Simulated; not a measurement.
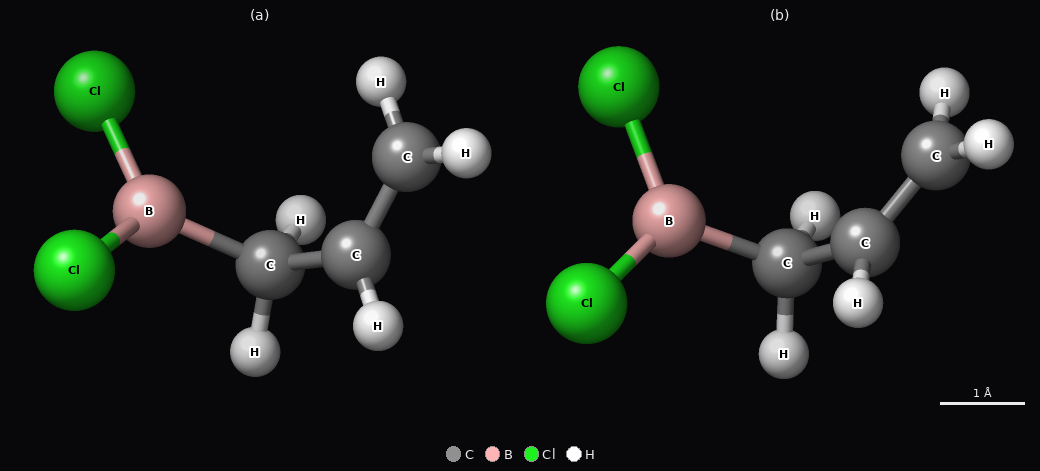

The structure of C3H5BCl2 (coarse preliminary run) before (left) and after (right) a relaxation, at one scale.

A ball-and-stick model, seen at a tilt.

The start comes from a force field.

All numbers below come from RKS PBE-D4/def2-SVP. Settings: force threshold 0.03 eV/Å; at most 200 steps.

Describe what moved and what it gained.

The largest move after the best rigid fit is that of an H atom, 0.65 Å. By element the largest moves are H 0.65 Å, Cl 0.53 Å, C 0.20 Å, B 0.13 Å. Near-neighbour distances that change, for instance: B–Cl 1.882 → 1.766 Å, C–H 1.043 → 1.105 Å, B–C 1.620 → 1.575 Å, C–H 1.145 → 1.108 Å. Among the angles between lasting bonds that change: C–C–B 114.9° → 104.9°, B–C–H 106.3° → 110.9°, C–C–C 120.6° → 125.0°. Among other motions, groups turn about C–C by about 25°. The energy falls by 0.451 eV in 12 accepted moves (15 points after the start). The largest force component goes from 2 to 0.027 eV/Å. The line search rejected the trial steps at points 4, 8, 10 of the run, counted from 0.

A run of the calculation behind this (11 atoms in its input) needed 20 s on 4 threads of Arm Neoverse V2. Command: `dft run in.yaml --threads 4 --pin off --events-out ev --progress --plain --max-ram 10444MiB`. The host was shared with other jobs. The program was a development build.
